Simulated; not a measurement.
## Single-point calculation of ScC3

ScC3 (P6₃/mmc, 8 atoms in the cell), computed with DFT PBE, scalar-relativistic, plane waves, PAW, no spin polarisation.

The structure was made by swapping elements on the sites of another compound; it need not be a known phase. It belongs to a series of runs on one base structure; here: Ni3Sn (D0_19) type (P6_3/mmc, No. 194). Figures and captions count atoms from 1; the log counts them from 0 in places.

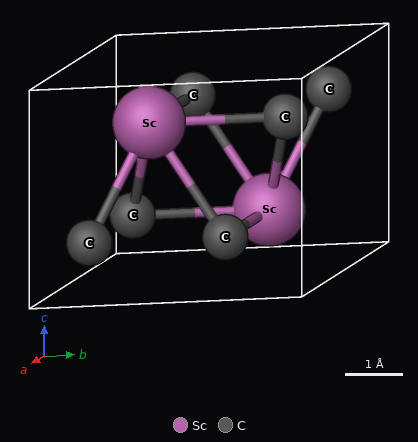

The structure (ball-and-stick view of the cell of the calculation, seen slightly off an axis).

### Input file
```yaml
crystal:
  lattice:
    - [4.9681289122, 0.0, 0.0]
    - [-2.4840644561, 4.3025258472, 0.0]
    - [0.0, 0.0, 3.9876899961]
  atoms:
    - { symbol: Sc, position: [0.3333333333, 0.6666666667, 0.25] }
    - { symbol: Sc, position: [0.6666666667, 0.3333333333, 0.75] }
    - { symbol: C, position: [0.833, 0.666, 0.25] }
    - { symbol: C, position: [0.167, 0.833, 0.75] }
    - { symbol: C, position: [0.334, 0.167, 0.25] }
    - { symbol: C, position: [0.167, 0.334, 0.75] }
    - { symbol: C, position: [0.833, 0.167, 0.25] }
    - { symbol: C, position: [0.666, 0.833, 0.75] }
basis:
  ecutwfc: 420
kpoints:
  mp_grid: { grid: [6, 6, 4] }
hamiltonian:
  xc: pbe
scf:
  occupations: { method: gaussian, width: 0.1 }
  lower_state_search: "off"
output:
  forces: true
  stress: true
  eigenvalues: true
```

Hardware: 1 thread of Intel Xeon @ 2.90GHz (Ice Lake), 192 GiB of memory available, shared host.

Launch command:
```bash
dft run input.yaml --threads 1 --pin off --max-ram 2560MiB --backend cpu --events-out ev --progress --plain --runs-dir out
```

### The program's output
```
Engine: dft, x86_64-unknown-linux-gnu
Pseudopotentials: kind: paw
Pseudopotential: Sc, paw, valence charge 11, recommended cutoff 420 eV (normal), Sc.paw
Pseudopotential: C, paw, valence charge 4, recommended cutoff 420 eV (normal), C.paw
Functional definition: PBE
  parameter kappa = 0.804
  parameter beta = 0.06672455060314922
  exchange = pbe_x(kappa = kappa, mu = beta*pi^2/3)
  correlation = pbe_c(beta = beta)
Crystal: 8 atoms, lattice volume = 85.239 Å³
Basis set: ecut = 420 eV, 1675 PW (Γ), exchange–correlation on 72×72×54 points (8 copies of the dense FFT grid, shifted against one another)
Bands: 31, of which v1, the nominal top of the filled ones, is band 23 counted from 1 (22 counted from 0)
Symmetry: 24 space group operations
Space group: P63/mmc (ITA 194), of the structure as read, at distance tolerance 4.4e-5 Å
k-points: 21 of 144
Non-local potential: Sc, projectors of the file, l = 0: 3, l = 1: 2, l = 2: 3, l = 3: 1
Non-local potential: C, projectors of the file, l = 0: 2, l = 1: 2, l = 2: 1
PAW form: soft (Blöchl's): semilocal exchange-correlation on the pseudo side does not see the compensation charge
PAW one-centre angular grid: Sc, 590 points (default); XC on 64 Gauss nodes
PAW one-centre angular grid: C, 110 points (default); XC on 64 Gauss nodes
Initial density: superposition of atomic densities (neutral atoms: chi_scale 0, normalization atom), corrected by the library's trained network
Initial wavefunctions: pseudopotential atomic-orbital guess
Functional: x = pbe(κ = 0.804, μ = 0.2195149727645171), c = pbe(β = 0.06672455060314922)
SCF iter   1: F=—  HF=-5759.707771 eV  |F-HF|=—  |Δ(HF+E_count)|=         —  Δρ=4.18e-3  dr2=2.57e-2  ethr=1.77e-3  ⟨swp⟩=4.0  Hψ=2269  notcnv=0
preconditioner: auto → Kerker (q_TF=auto, 2.462 Å⁻¹)  [metal: Δε(μ)=0.049 eV  Ē_g=7.148 eV  σ=0.100 eV  W_gap=0.27  n_scr=20 (ndim 8)  ℏωp=22.0 eV  f_vac=0.000  D(μ)=4.44/eV (n_scr^D=44)]
SCF iter   2: F=—  HF=-5759.704357 eV  |F-HF|=—  |Δ(HF+E_count)|=   3.41e-3  Δρ=2.18e-3  dr2=6.79e-3  ethr=5.58e-5  ⟨swp⟩=1.6  Hψ=866  notcnv=0
SCF iter   3: F=—  HF=-5759.703467 eV  |F-HF|=—  |Δ(HF+E_count)|=   8.90e-4  Δρ=5.85e-4  dr2=5.04e-4  ethr=1.48e-5  ⟨swp⟩=2.2  Hψ=799  notcnv=0
SCF iter   4: F=—  HF=-5759.703395 eV  |F-HF|=—  |Δ(HF+E_count)|=   7.27e-5  Δρ=1.46e-4  dr2=1.74e-5  ethr=1.09e-6  ⟨swp⟩=2.1  Hψ=822  notcnv=0
SCF iter   5: F=—  HF=-5759.703411 eV  |F-HF|=—  |Δ(HF+E_count)|=   1.61e-5  Δρ=2.98e-5  dr2=8.23e-7  ethr=3.79e-8  ⟨swp⟩=2.0  Hψ=880  notcnv=0
SCF iter   6: F=-5759.703411 eV  HF=-5759.703411 eV  |F-HF|=6.77e-9  |Δ(HF+E_count)|=   1.65e-7  Δρ=4.89e-6  dr2=1.35e-8  ethr=2.17e-10  ⟨swp⟩=8.1  Hψ=2698  notcnv=0
SCF 1 converged in 6 iterations: F = -5759.703411 eV  dr2 = 1.35e-8
  greatest PAW one-centre occupation: 0.998 electrons in one spin orbital (limit 2), on the Sc atom at site 1 (counted from 0), in its partial waves of l = 0
SCF converged after 6 iterations
Free energy (F): -5759.703411 eV
Harris-Foulkes:  -5759.703411 eV  (|F-HF|=6.77e-9)
Internal energy: -5759.680496 eV  (E = F + TS)
E sigma→0 (E₀):  -5759.691954 eV
Entropy (-TS):   -0.022915 eV (-2.864 meV/atom)
Fermi energy:    9.957617 eV
--- Per-component energies (eV) ---
  E_band       = -227.216853
  E_kinetic    = 989.072987
  E_local      = -1841.684493  (includes V_loc(G=0)·N_el)
  E_nonlocal   = 328.521206
  E_hartree    = 576.021710
  E_xc         = -484.233370
  E_vxc        = -598.699568  (∫ρ·V_xc dr)
  E_paw        = -2494.316894  (= ΣΔE_a)
  E_vpaw       = -256.469420  (= ΣTr[D̂ρ^β])
  E_aug_tail   = 0.000035  (compensation charges beyond the density's cutoff)
  E_ewald      = -2833.061678
  E_smearing   = -0.022915  (= −TS)
  E_closure    = -0.000000  (closes the sum)
  Σ components = -5759.703411   (vs F -5759.703411, Δ=0.00e0)
--- Forces (eV/Å), atoms counted from 1 ---
  atom   1  Sc    -0.00000000     0.00000000     0.00000000
  atom   2  Sc     0.00000000    -0.00000000    -0.00000000
  atom   3  C      0.00000000     1.09009126     0.00000000
  atom   4  C     -0.94404673     0.54504563     0.00000000
  atom   5  C     -0.94404673    -0.54504563     0.00000000
  atom   6  C     -0.00000000    -1.09009126     0.00000000
  atom   7  C      0.94404673    -0.54504563    -0.00000000
  atom   8  C      0.94404673     0.54504563    -0.00000000
  max |Σ_I F_I| component: 3.33e-16 eV/Å
--- Stress (GPa, compression-positive) ---
      -19.504367      -0.000000       0.000000
        0.000000     -19.504367       0.000000
        0.000000       0.000000      -9.939821
  P = ⅓ Tr σ = -16.3162 GPa (-163.162 kbar)
--- Band table (eV; the first three rows and the last of 21) ---
  k-point 0: bands = ["-38.8474", "-38.8164", "-17.5824", "-17.5475", "-17.5475", "-17.4763", "-17.4368", "-17.4368", "-3.9075", "0.4098", "0.5586", "0.5586", "2.6012", "2.6012", "4.2610", "5.3944", "7.0147", "7.9392", "7.9392", "8.1201", "8.1201", "8.9189", "8.9189", "9.1695", "9.1695", "11.0898", "12.8436", "12.8436", "12.9938", "13.3826", "13.7442"]
  k-point 1: bands = ["-38.8418", "-38.8199", "-17.5968", "-17.5282", "-17.5282", "-17.5225", "-17.4499", "-17.4499", "-3.3911", "-0.3553", "0.8329", "0.8329", "2.3109", "2.3109", "4.7154", "5.1386", "6.3984", "6.3984", "7.0583", "7.0583", "8.2412", "10.3976", "10.3976", "11.4015", "11.4398", "11.5963", "11.5963", "12.9258", "12.9258", "13.5162", "13.5458"]
  k-point 2: bands = ["-38.8298", "-38.8298", "-17.5897", "-17.5897", "-17.4861", "-17.4861", "-17.4861", "-17.4861", "-2.0156", "-2.0156", "1.5511", "1.5511", "1.5511", "1.5511", "5.4046", "5.4046", "6.0968", "6.0968", "6.0968", "6.0968", "9.3247", "9.3247", "12.3804", "12.3804", "12.4450", "12.4450", "12.4450", "12.4450", "13.1281", "13.1281", "13.1281"]
  k-point 20: bands = ["-38.8297", "-38.8297", "-17.6403", "-17.6403", "-17.4917", "-17.4917", "-17.4379", "-17.4379", "-0.6517", "-0.6517", "-0.3506", "-0.3506", "0.9790", "0.9790", "6.6018", "6.6018", "6.8159", "6.8159", "7.0326", "7.0326", "10.2801", "10.2801", "10.4150", "10.4150", "10.5778", "10.5778", "11.2272", "11.2272", "11.5027", "11.5027", "12.9811"]
```

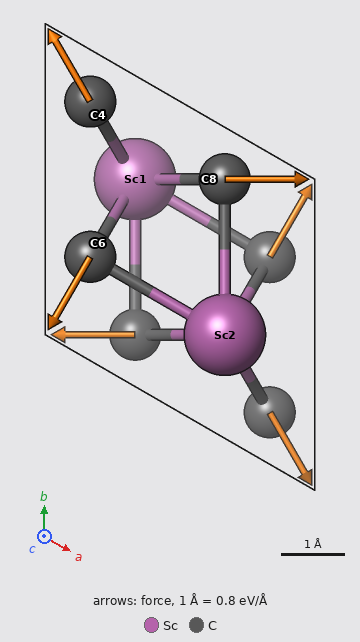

Forces on the atoms as orange arrows (ball-and-stick view of the cell of the calculation, along the c axis; atoms are numbered from 1 in the order of the input). The largest act on all 6 C atoms (1.09 eV/Å). The geometry is not a stationary point of this energy.

### Key numbers

| quantity | value |
| --- | --- |
| outcome | converged |
| space group (tolerance 0.01 Å) | P6₃/mmc (194) |
| electrons treated | 46 |
| free energy | −5759.7034 eV |
| Fermi energy | 9.958 eV |
| gap on the k-point mesh | none (metallic) |
| pressure | −16.32 GPa |
| largest force (length of the vector) | 1.090 eV/Å |
| wall time | 2.9 s |
| peak memory | 0.4 GiB |

### Remarks

The cell is under a tension of 16.3 GPa at this level, so it is not at its equilibrium volume.
